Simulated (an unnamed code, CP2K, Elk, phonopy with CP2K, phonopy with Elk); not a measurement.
# MgIF (P3m1): modes at Γ in several programs

Wanted: relaxed cell and Γ modes of MgIF (P3m1), from more than one program.

Method: DFT LDA, scalar-relativistic, plane waves, PAW (first level), in the unnamed code.

The structure was built from a prototype and need not be the compound's stable phase.

### Step 1. Starting point

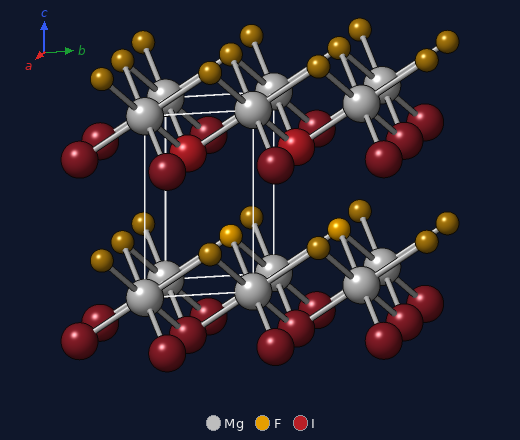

Start, viewed slightly off an axis; magnesium light grey, fluorine orange, iodine red. 1×2×1 cells are drawn. Some periodic images of atoms are drawn too.

### Step 2. A first look

A cheap run with smearing and empty bands tells whether the crystal has a gap, which sets the smearing width and the k meshes later on.

Contents of input.yaml:

```yaml
crystal:
  lattice:
    - [3.51428634, 0.0, 0.0]
    - [-1.75714317, 3.04346125, 0.0]
    - [0.0, 0.0, 5.62285814]
  atoms:
    - { symbol: Mg, position: [0.0, 0.0, 0.0] }
    - { symbol: F, position: [0.33333333, 0.66666667, 0.25] }
    - { symbol: I, position: [0.66666667, 0.33333333, 0.75] }
kpoints:
  mp_grid: { grid: [6, 6, 4] }
hamiltonian:
  xc: lda
scf:
  occupations: { method: gaussian, width: 0.1 }
output:
  forces: true
  stress: true
  eigenvalues: true
```

Run with:

```console
$ dft run input.yaml --threads 2 --pin off --max-ram 5120MiB --backend cpu --events-out ev --progress --plain --runs-dir out
```

Numbers of over 12 decimals in the logs are rounded to 6 here.

Log:

```text
Engine: dft, x86_64-unknown-linux-gnu
Pseudopotentials: kind: paw
Pseudopotential: Mg, paw, valence charge 10, recommended cutoff 420 eV (normal), Mg.paw
Pseudopotential: F, paw, valence charge 7, recommended cutoff 420 eV (normal), F.paw
Pseudopotential: I, paw, valence charge 17, recommended cutoff 420 eV (normal), I.paw
Functional definition: SPW92
  exchange = slater_x
  correlation = pw_c
Crystal: 3 atoms, lattice volume = 60.140 Å³
Basis set: ecut = 420 eV, 1165 PW (Γ)
Bands: 21, of which v1, the nominal top of the filled ones, is band 17 counted from 1 (16 counted from 0)
Symmetry: 6 space group operations
Space group: P3m1 (ITA 156), of the structure as read, at distance tolerance 3.9e-5 Å
k-points: 24 of 144 (time reversal used)
Non-local potential: Mg, projectors of the file, l = 0: 3, l = 1: 2, l = 2: 1
Non-local potential: F, projectors of the file, l = 0: 2, l = 1: 2, l = 2: 1
[...]
E_core_change = 1.044946  (= ΣΔE_core)
  E_smearing   = -0.000000  (= −TS)
  E_closure    = -0.000000  (closes the sum)
  Σ components = -10052.730904   (vs F -10052.730904, Δ=0.00e0)
--- Forces (eV/Å), atoms counted from 1 ---
  atom   1  Mg     0.00000000     0.00000000     5.08436804
  atom   2  F     -0.00000000     0.00000000    -1.79274029
  atom   3  I     -0.00000000    -0.00000000    -3.29155217
  max |Σ_I F_I| component: 7.56e-5 eV/Å
--- Stress (GPa, compression-positive) ---
       14.577367       0.000000       0.000000
        0.000000      14.577367       0.000000
        0.000000       0.000000       3.243838
  P = ⅓ Tr σ = 10.7995 GPa (107.995 kbar)
--- Band table (eV; the first three rows and the last of 24) ---
  k-point 0: bands = [... 13 lower, 3.7720, 4.6848, 6.3786, 6.3786, 9.1893, 12.6180, 14.1815, 14.1815]
  k-point 1: bands = [... 13 lower, 3.7777, 4.0821, 6.3723, 6.3723, 10.0813, 12.6573, 14.1542, 14.1542]
  k-point 2: bands = [... 13 lower, 3.7831, 3.7831, 6.3660, 6.3660, 11.2945, 12.6803, 14.0577, 14.1284]
  k-point 23: bands = [... 13 lower, 2.5857, 3.0337, 3.9345, 4.8328, 11.4628, 11.5790, 14.6225, 16.5946]
[key lines of the parts left out:]
SCF converged after 7 iterations
Free energy (F): -10052.730904 eV
Fermi energy:    7.785723 eV
```

The job ended after 1 s (2 threads of Intel Xeon 6975P-C (Granite Rapids), shared host; peak memory 0.36 GiB).

Worked out from the results:

* pressure: 10.80 GPa
* gap on the k-mesh: 2.811 eV
* volume per atom: 20.05 Å³

A gap of 2.8 eV opens on this mesh, so the crystal is taken as an insulator; the start stands at 11 GPa.

### Step 3. Rough relaxation

The start is far from rest, so a first relaxation with loose thresholds takes it most of the way.

Edit input.yaml of step 2 so:

```diff
@@ -19 +19,6 @@
   eigenvalues: true
+relax:
+  adjacent_minimum: "off"
+  f_tol: 0.05
+  max_steps: 80
+  cell: { stress_tol: 0.5 }
```

Log:

```text
[...]
Crystal: 3 atoms, lattice volume = 60.140 Å³
Basis set: ecut = 420 eV, 1165 PW (Γ)
Bands: 21, of which v1, the nominal top of the filled ones, is band 17 counted from 1 (16 counted from 0)
Symmetry: 6 space group operations
[...]
k-points: 24 of 144 (time reversal used)
[...]
SCF iter   1: F=—  HF=-10052.743832 eV  |F-HF|=—  |Δ(HF+E_count)|=         —  Δρ=9.87e-3  dr2=3.70e-2  ethr=1.77e-3  ⟨swp⟩=6.6  Hψ=2852  notcnv=0
[...]
SCF iter   7: F=-10052.730904 eV  HF=-10052.730904 eV  |F-HF|=5.60e-10  |Δ(HF+E_count)|=   3.25e-8  Δρ=8.35e-6  dr2=5.13e-8  ethr=2.94e-10  ⟨swp⟩=7.6  Hψ=2552  notcnv=0
SCF 1 converged in 7 iterations: F = -10052.730904 eV  dr2 = 5.13e-8
[...]
P = ⅓ Tr σ = -0.0312 GPa (-0.312 kbar)
--- Band table (eV; the first three rows and the last of 24) ---
  k-point 0: bands = [... 13 lower, 2.0452, 5.6212, 8.1327, 8.1327, 8.7146, 13.5770, 16.0471, 16.0471]
  k-point 1: bands = [... 13 lower, 2.0511, 4.5559, 8.1517, 8.1517, 10.2730, 13.7470, 15.9573, 15.9573]
  k-point 2: bands = [... 13 lower, 2.6737, 3.4463, 8.1711, 8.1711, 12.2111, 13.8180, 15.4131, 15.9003]
  k-point 23: bands = [... 13 lower, 2.0941, 4.0591, 5.3545, 5.8839, 11.0697, 12.9519, 15.8671, 16.4029]
--- Relaxed structure (7 steps of the walk, 7 accepted, 1 SCFs on fresh bases) ---
  F+E_penalty+E_count = -10054.32571596 eV   max|allowed force component| = 1.137e-2 eV/Å   (the final SCF, on the basis selected at the relaxed cell)
  cell:  # Å, volume = 57.8348 Å³
    - [3.655782, 0, -2.7727588911753475e-17]
    - [-1.827891, 3.166000, 1.3863794455876737e-17]
    - [-4.436414220255713e-17, 0, 4.996868]
  atoms:
    - { symbol: Mg, position: [1.743882918124043e-17, 0, 0.098172] }
    - { symbol: F, position: [0.333333, 0.666667, 0.194458] }
    - { symbol: I, position: [0.666667, 0.333333, 0.707370] }
[key lines of the parts left out:]
SCF converged after 5 iterations
Free energy (F): -10054.325716 eV
Fermi energy:    8.453413 eV
```

Elapsed: 8.9 s, on 2 threads; peak memory 0.38 GiB.

Relaxation path:

| step | energy less that of the first step (eV) | largest force component (eV/Å) | pressure (GPa) | volume (Å³) |
| --- | --- | --- | --- | --- |
| 1 | 0.0000 | 5.0843 | 10.80 | 60.14 |
| 2 | -1.1471 | 2.0665 | 1.62 | 62.26 |
| 3 | -1.4992 | 0.5623 | 1.73 | 61.75 |
| 4 | -1.5325 | 0.2633 | 0.19 | 62.84 |
| 5 | -1.5685 | 0.0951 | -0.01 | 60.48 |
| 6 | -1.5887 | 0.1045 | 0.26 | 57.92 |
| 7 | -1.5913 | 0.0101 | -0.09 | 57.83 |
| 8* | -1.5948 | 0.0114 | -0.03 | 57.83 |

Relaxation steps marked * repeat the geometry before them on a plane-wave basis chosen anew for their cell, so energy and pressure can jump there.

Forces are held to the 6 operations that the run works with; a distortion that breaks them can't arise in this run.

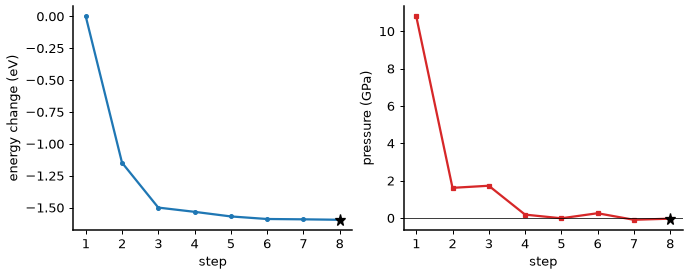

Energy and pressure along the relaxation. Stars mark steps on a basis chosen anew.

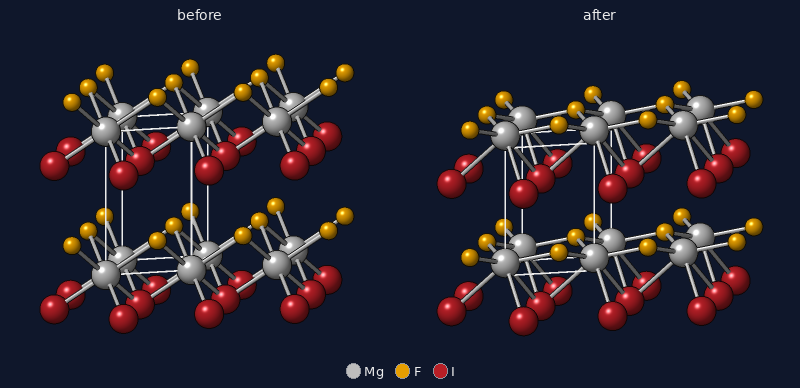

The structure before and after the relaxation, drawn at the same scale.

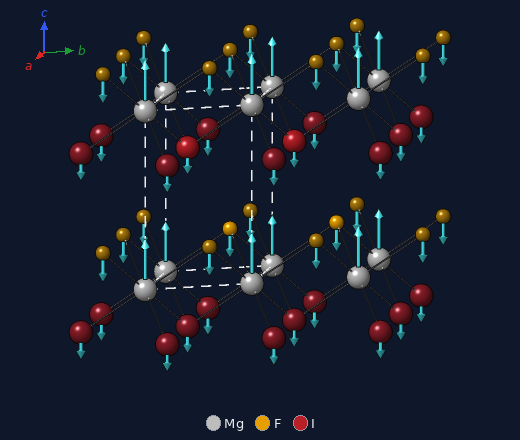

Displacements in the relaxation, exaggerated, measured against the changing cell; the longest in the cell stands for 0.49 Å. 1×2×1 cells are drawn. Some periodic images of atoms are drawn too.

| conventional cell, symmetrised | before | after | change |
| --- | --- | --- | --- |
| a (Å) | 3.514 | 3.656 | +4.0 % |
| b (Å) | 3.514 | 3.656 | +4.0 % |
| c (Å) | 5.623 | 4.997 | -11.1 % |
| volume (Å³/atom) | 20.05 | 19.28 | -3.8 % |

The atoms that moved most (Å, as changes of fractional coordinates times the final cell):

| atom | dx | dy | dz | length |
| --- | --- | --- | --- | --- |
| Mg1 | 0.000 | 0.000 | 0.491 | 0.491 |
| F2 | 0.000 | 0.000 | -0.278 | 0.278 |
| I3 | 0.000 | 0.000 | -0.213 | 0.213 |

The relaxed structure:

```xyz
3
Lattice="3.6558 0.0000 0.0000 -1.8279 3.1660 0.0000 0.0000 0.0000 4.9969" Properties=species:S:1:pos:R:3 pbc="T T T"
Mg    0.0000    0.0000    0.4906
F     0.0000    2.1107    0.9717
I     1.8279    1.0553    3.5346
```

Numbers from this step:

```yaml
pressure: -0.03123 GPa
volume_per_atom: 19.28 Å³
gap_on_the_k_mesh: 0.5435 eV
```

### Step 4. Relaxation

Harmonic phonons need atoms free of forces, and the cell at zero pressure is wanted, so the reference level first brings cell and atoms to rest.

Contents of input.yaml:

```yaml
crystal:
  lattice:
    - [3.655782336, 0.0, 0.0]
    - [-1.827891168, 3.1660003736, 0.0]
    - [0.0, 0.0, 4.9968678813]
  atoms:
    - { symbol: Mg, position: [0.0, 0.0, 0.0981718809] }
    - { symbol: F, position: [0.3333333333, 0.6666666667, 0.1944583431] }
    - { symbol: I, position: [0.6666666667, 0.3333333333, 0.7073697761] }
kpoints:
  mp_grid: { grid: [9, 9, 6] }
hamiltonian:
  xc: lda
scf:
  occupations: { method: gaussian, width: 0.02 }
output:
  forces: true
  stress: true
  eigenvalues: true
  write_density: true
  write_potential: true
  elf: true
  volumetric_format: npy
relax:
  adjacent_minimum: "off"
  f_tol: 0.005
  max_steps: 80
  cell: { stress_tol: 0.05 }
```

Log:

```text
[...]
Crystal: 3 atoms, lattice volume = 57.835 Å³
Basis set: ecut = 420 eV, 1121 PW (Γ)
Bands: 21, of which v1, the nominal top of the filled ones, is band 17 counted from 1 (16 counted from 0)
Symmetry: 6 space group operations
[...]
k-points: 62 of 486 (time reversal used)
[...]
SCF iter   1: F=—  HF=-10054.348993 eV  |F-HF|=—  |Δ(HF+E_count)|=         —  Δρ=1.24e-2  dr2=6.10e-2  ethr=1.77e-3  ⟨swp⟩=6.8  Hψ=6993  notcnv=0
[...]
SCF iter   7: F=-10054.329803 eV  HF=-10054.329803 eV  |F-HF|=1.74e-9  |Δ(HF+E_count)|=   8.75e-9  Δρ=3.12e-6  dr2=5.48e-9  ethr=2.94e-10  ⟨swp⟩=9.6  Hψ=9342  notcnv=0
SCF 1 converged in 7 iterations: F = -10054.329803 eV  dr2 = 5.48e-9
[...]
relax step   1: F+E_penalty+E_count = -10054.32980309 eV  Δ(F+E_penalty+E_count) = +0.000e0 eV  max|allowed force component| = 8.155e-3 eV/Å  Δτ_max = 0.0000 Å  P = -0.069 GPa  Ω = 57.835 Å³  (7 SCF iters, dr2 threshold 1.00e-7 eV, accepted)
[...]
relax step   2: F+E_penalty+E_count = -10054.33080187 eV  Δ(F+E_penalty+E_count) = -9.988e-4 eV  max|allowed force component| = 1.759e-2 eV/Å  Δτ_max = 0.0042 Å  P = +0.077 GPa  Ω = 57.569 Å³  energy of the carried Pulay correction = +5.269e-4 eV  (5 SCF iters, dr2 threshold 3.00e-7 eV, accepted)
[...]
relax step   4: F+E_penalty+E_count = -10054.33115727 eV  Δ(F+E_penalty+E_count) = -2.167e-4 eV  max|allowed force component| = 2.159e-2 eV/Å  Δτ_max = 0.0089 Å  P = -0.092 GPa  Ω = 57.470 Å³  energy of the carried Pulay correction = +7.221e-4 eV  (6 SCF iters, dr2 threshold 4.24e-8 eV, accepted)
[...]
relax step   6: F+E_penalty+E_count = -10054.33131430 eV  Δ(F+E_penalty+E_count) = +6.173e-5 eV  max|allowed force component| = 4.583e-4 eV/Å  Δτ_max = 0.0030 Å  P = -0.003 GPa  Ω = 57.430 Å³  energy of the carried Pulay correction = +8.025e-4 eV  (5 SCF iters, dr2 threshold 1.07e-8 eV, accepted)
[...]
relax step   7: F+E_penalty+E_count = -10054.33051915 eV  Δ(F+E_penalty+E_count) = +7.951e-4 eV  max|allowed force component| = 5.548e-4 eV/Å  Δτ_max = 0.0000 Å  P = -0.027 GPa  Ω = 57.430 Å³  stress off target by 4.10e-2 GPa  SCF on the basis re-selected at this cell (its energy is not comparable with the rows above)  (6 SCF iters)
basis re-selected at this cell: Δ(F+E_penalty+E_count) = +7.951e-4 eV, ΔP = -0.023 GPa vs the last step (what re-selecting the basis moved, of the pressure what is left beyond the Pulay correction that the steps carried, after the strain that the cell walked since its last selection, with what the two solves' SCF thresholds leave and, on support functions, any second-order correction that the steps lacked; it is no m [...]
SCF converged after 6 iterations
Free energy (F): -10054.330519 eV
[...]
Internal energy: -10054.330519 eV  (E = F + TS)
E sigma→0 (E₀):  -10054.330519 eV
Fermi energy:    8.526178 eV
[...]
--- Forces (eV/Å), atoms counted from 1 ---
  atom   1  Mg     0.00000000     0.00000000    -0.00055493
  atom   2  F     -0.00000000    -0.00000000     0.00010313
  atom   3  I      0.00000000     0.00000000     0.00045142
  max |Σ_I F_I| component: 3.81e-7 eV/Å
--- Stress (GPa, compression-positive) ---
       -0.019532      -0.000000      -0.000000
       -0.000000      -0.019532       0.000000
       -0.000000       0.000000      -0.040971
  P = ⅓ Tr σ = -0.0267 GPa (-0.267 kbar)
--- Band table (eV; the first three rows and the last of 62) ---
  k-point 0: bands = [... 13 lower, 2.1449, 5.7647, 8.1754, 8.1754, 8.8331, 13.6000, 16.1033, 16.1033]
  k-point 1: bands = [... 13 lower, 2.1485, 5.1645, 8.1861, 8.1861, 9.6671, 13.6914, 16.0509, 16.0509]
  k-point 2: bands = [... 13 lower, 2.3640, 4.1629, 8.2078, 8.2078, 11.2949, 13.8770, 15.9676, 15.9676]
  k-point 61: bands = [... 13 lower, 2.1775, 4.1401, 5.4913, 5.9682, 11.1205, 13.0440, 16.0838, 16.5088]
--- Relaxed structure (6 steps of the walk, 6 accepted, 1 SCFs on fresh bases) ---
[...]
cell:  # Å, volume = 57.4298 Å³
    - [3.663810, 0.0, -4.963943661254409e-18]
    - [-1.831905, 3.172953, 2.4819718306272216e-18]
    - [-6.784914517905187e-18, 0, 4.940158]
  atoms:
    - { symbol: Mg, position: [5.605594950982931e-19, 0, 0.100942] }
    - { symbol: F, position: [0.333333, 0.666667, 0.194128] }
    - { symbol: I, position: [0.666667, 0.333333, 0.704929] }
```

It took 19 s on 2 threads; peak memory 0.45 GiB; 37 s of CPU time.

Relaxation path:

| step | energy less that of the first step (eV) | largest force component (eV/Å) | pressure (GPa) | volume (Å³) |
| --- | --- | --- | --- | --- |
| 1 | 0.0000 | 0.0082 | -0.07 | 57.83 |
| 2 | -0.0010 | 0.0176 | 0.08 | 57.57 |
| 3 | -0.0011 | 0.0260 | 0.01 | 57.56 |
| 4 | -0.0014 | 0.0216 | -0.09 | 57.47 |
| 5 | -0.0016 | 0.0131 | -0.02 | 57.39 |
| 6 | -0.0015 | 0.0005 | 0.00 | 57.43 |
| 7* | -0.0007 | 0.0006 | -0.03 | 57.43 |

Relaxation steps marked * repeat the geometry before them on a plane-wave basis chosen anew for their cell, so energy and pressure can jump there.

The run keeps the 6 symmetry operations that it works with, so distortions that break them were not tested.

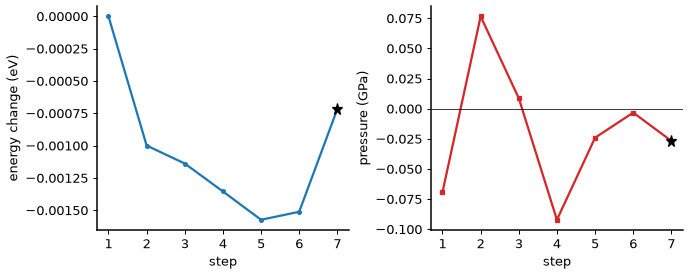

Energy and pressure along the relaxation. Stars mark steps on a basis chosen anew.

| conventional cell, symmetrised | before | after | change |
| --- | --- | --- | --- |
| a (Å) | 3.656 | 3.664 | +0.2 % |
| b (Å) | 3.656 | 3.664 | +0.2 % |
| c (Å) | 4.997 | 4.940 | -1.1 % |
| volume (Å³/atom) | 19.28 | 19.14 | -0.7 % |

The atoms that moved most (Å, as changes of fractional coordinates times the final cell):

| atom | dx | dy | dz | length |
| --- | --- | --- | --- | --- |
| Mg1 | 0.000 | 0.000 | 0.014 | 0.014 |
| I3 | 0.000 | 0.000 | -0.012 | 0.012 |

The relaxed structure:

```xyz
3
Lattice="3.6638 0.0000 0.0000 -1.8319 3.1730 0.0000 0.0000 0.0000 4.9402" Properties=species:S:1:pos:R:3 pbc="T T T"
Mg    0.0000    0.0000    0.4987
F     0.0000    2.1153    0.9590
I     1.8319    1.0577    3.4825
```

Numbers from this step:

```
pressure          : -0.02668 GPa
gap on the k-mesh : 0.6144 eV
volume per atom   : 19.14 Å³
```

### Step 5. Tight relaxation

Linear response wants forces and stress near zero, so the relaxation is tightened. Mesh or smearing change with it, which can move the cell a little.

Contents of input.yaml:

```yaml
crystal:
  lattice:
    - [3.6638103899, 0.0, 0.0]
    - [-1.8319051949, 3.1729528723, 0.0]
    - [0.0, 0.0, 4.9401584908]
  atoms:
    - { symbol: Mg, position: [0.0, 0.0, 0.1009423621] }
    - { symbol: F, position: [0.3333333333, 0.6666666667, 0.1941282306] }
    - { symbol: I, position: [0.6666666667, 0.3333333333, 0.7049294074] }
kpoints:
  mp_grid: { grid: [9, 9, 6] }
hamiltonian:
  xc: lda
scf:
  occupations: { method: fixed }
output:
  forces: true
  stress: true
  eigenvalues: true
relax:
  adjacent_minimum: "off"
  f_tol: 0.001
  max_steps: 60
  cell: { stress_tol: 0.01 }
```

Log:

```text
[...]
Crystal: 3 atoms, lattice volume = 57.430 Å³
Basis set: ecut = 420 eV, 1133 PW (Γ)
Bands: 21, of which v1, the nominal top of the filled ones, is band 17 counted from 1 (16 counted from 0)
Symmetry: 6 space group operations
[...]
k-points: 62 of 486 (time reversal used)
[...]
SCF iter   1: F=—  HF=-10054.349841 eV  |F-HF|=—  |Δ(HF+E_count)|=         —  Δρ=1.26e-2  dr2=6.20e-2  ethr=1.77e-3  ⟨swp⟩=5.1  Hψ=5834  notcnv=0  defer=122
[...]
SCF iter   7: F=-10054.330519 eV  HF=-10054.330519 eV  |F-HF|=9.11e-10  |Δ(HF+E_count)|=   8.47e-9  Δρ=2.99e-6  dr2=4.74e-9  ethr=2.94e-10  ⟨swp⟩=8.4  Hψ=6560  notcnv=0
SCF 1 converged in 7 iterations: F = -10054.330519 eV  dr2 = 4.74e-9
[...]
relax step   1: F+E_penalty+E_count = -10054.33051915 eV  Δ(F+E_penalty+E_count) = +0.000e0 eV  max|allowed force component| = 5.516e-4 eV/Å  Δτ_max = 0.0000 Å  P = -0.027 GPa  Ω = 57.430 Å³  (7 SCF iters, dr2 threshold 1.00e-7 eV, accepted)
[...]
relax step   2: F+E_penalty+E_count = -10054.33061087 eV  Δ(F+E_penalty+E_count) = -9.172e-5 eV  max|allowed force component| = 2.419e-3 eV/Å  Δτ_max = 0.0006 Å  P = +0.004 GPa  Ω = 57.388 Å³  energy of the carried Pulay correction = +8.756e-5 eV  (5 SCF iters, dr2 threshold 4.20e-9 eV, accepted)
[...]
relax step   5: F+E_penalty+E_count = -10054.33056280 eV  Δ(F+E_penalty+E_count) = +5.750e-5 eV  max|allowed force component| = 5.194e-4 eV/Å  Δτ_max = 0.0000 Å  P = -0.009 GPa  Ω = 57.386 Å³  stress off target by 9.02e-3 GPa  SCF on the basis re-selected at this cell (its energy is not comparable with the rows above)  (5 SCF iters)
[...]
SCF converged after 5 iterations
Free energy (F): -10054.330563 eV
[...]
Internal energy: -10054.330563 eV  (E = F + TS)
E sigma→0 (E₀):  -10054.330563 eV
Fermi energy:    8.226661 eV
[...]
--- Forces (eV/Å), atoms counted from 1 ---
  atom   1  Mg    -0.00000000    -0.00000000     0.00051905
  atom   2  F      0.00000000     0.00000000    -0.00031933
  atom   3  I     -0.00000000    -0.00000000    -0.00020075
  max |Σ_I F_I| component: 1.03e-6 eV/Å
--- Stress (GPa, compression-positive) ---
       -0.008868       0.000000       0.000000
        0.000000      -0.008868      -0.000000
        0.000000      -0.000000      -0.009024
  P = ⅓ Tr σ = -0.0089 GPa (-0.089 kbar)
--- Band table (eV; the first three rows and the last of 62) ---
  k-point 0: bands = [... 13 lower, 2.1543, 5.7784, 8.1829, 8.1829, 8.8456, 13.6061, 16.1118, 16.1118]
  k-point 1: bands = [... 13 lower, 2.1579, 5.1763, 8.1937, 8.1937, 9.6821, 13.6982, 16.0590, 16.0590]
  k-point 2: bands = [... 13 lower, 2.3739, 4.1723, 8.2156, 8.2156, 11.3137, 13.8855, 15.9752, 15.9752]
  k-point 61: bands = [... 13 lower, 2.1855, 4.1485, 5.5043, 5.9777, 11.1282, 13.0544, 16.1041, 16.5213]
--- Relaxed structure (4 steps of the walk, 4 accepted, 1 SCFs on fresh bases) ---
[...]
cell:  # Å, volume = 57.3861 Å³
    - [3.664051, -2.886938607431106e-11, -2.0810590929551942e-19]
    - [-1.832026, 3.173162, 0]
    - [-2.8060299671305485e-19, 0, 4.935750]
  atoms:
    - { symbol: Mg, position: [0, 0, 0.101150] }
    - { symbol: F, position: [0.333333, 0.666667, 0.194118] }
    - { symbol: I, position: [0.666667, 0.333333, 0.704732] }
```

Wall time 12 s (2 threads); peak memory 0.44 GiB; 23 s of CPU time.

Little changed from the start: no atom moved by 0.005 Å and no cell edge by 0.1 %.

Worked out from the results:

| Quantity | Value |
| --- | --- |
| pressure | -0.008920 GPa |
| gap on the k-mesh | 0.6190 eV |
| volume per atom | 19.13 Å³ |

The pressure is down to 0.009 GPa, small enough for phonons.

(Continued in part 2 of 2.)

[Host names and launcher messages were left out of these logs when they were recorded.]

[Logs are printed without paths, hosts, clocks, repeated set-up lines and the standing remarks that a program may print on its own settings, such as how far it seeks lower states.]

[Hosts, paths, dates, database ids (printed as entryN), source tags and the programs' standing remarks are cut or masked in the printed files.]
